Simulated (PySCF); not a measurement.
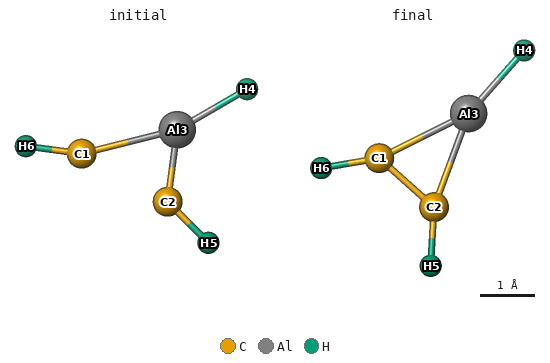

The structure of C₂H₃Al before (left) and after (right) a relaxation, at one scale.

Style: ball-and-stick. Shown at a tilt.

It is one of the separated reactants of a reaction.

These are results of RKS PBE-D4/def2-SVP, density fitting in PySCF, not measurements. 

> Summarise the run.

The largest move after the best rigid fit is that of H5, 1.08 Å. By element the largest moves are H 1.08 Å, C 0.43 Å, Al 0.43 Å. Near-neighbour distances that change, for instance: C2–Al3 1.367 → 1.878 Å, C1–C2 1.852 → 1.381 Å, Al3–H4 1.520 → 1.582 Å, C1–H6 1.060 → 1.108 Å. New bonds form, among them: C1–C2 (1.85 → 1.38 Å). Among the angles between lasting bonds that change: Al3–C2–H5 127.7° → 163.1°, C2–Al3–H4 127.7° → 158.9°, C1–Al3–C2 68.3° → 43.2°. The energy falls by 965.3 kJ/mol in 16 geometry steps.

Cost: the PySCF run behind this (6 atoms in its input) took 56 s (wall time) on 2 threads of Arm Neoverse V1. The host was shared, so the time is rough.
